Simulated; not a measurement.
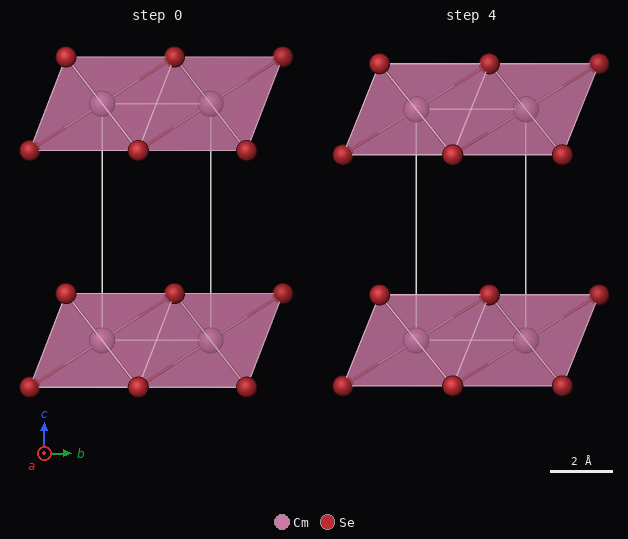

The structure of a crystal of CmSe₂ (built on the CdI2 type) before (left) and after (right) a relaxation, at one scale.

Style: polyhedral. Shown: the cell of the calculation, along the a axis.

All numbers below come from an electronic-structure code, DFT PBEsol, scalar-relativistic, plane waves, PAW. Settings: plane-wave cutoff 420 eV; k-point mesh 10 × 10 × 4; occupations gaussian; smearing width 0.05 eV; collinear spin; cell relaxed at fixed volume; force threshold 0.01 eV/Å; at most 40 steps.

What changed between the two?

Answer. The largest moves relative to the cell, 0.006 Å, are those of Se atoms. Cm stays in place. The drawn cell changes at constant volume: a = b 4.079 → 4.127 Å (+1.2 %), c 7.709 → 7.528 Å (−2.3 %). The space group stays P-3m1 (No. 164). After 3 accepted moves (4 points after the start) the energy has fallen by 1.4 meV per atom. Largest force component: 0.056 eV/Å at the start, 0.0071 eV/Å at the end. Pressure: −0.06 GPa at the start and −0.20 GPa at the end. The SCF was repeated once at an unchanged geometry on a basis and grid sized afresh for the cell, which shifted the energy by less than 0.05 meV per atom at most. The run may lie on a higher electronic state than the lowest, so the end point isn't shown to be the ground-state structure. The run took about 3 core-minutes on a shared host.
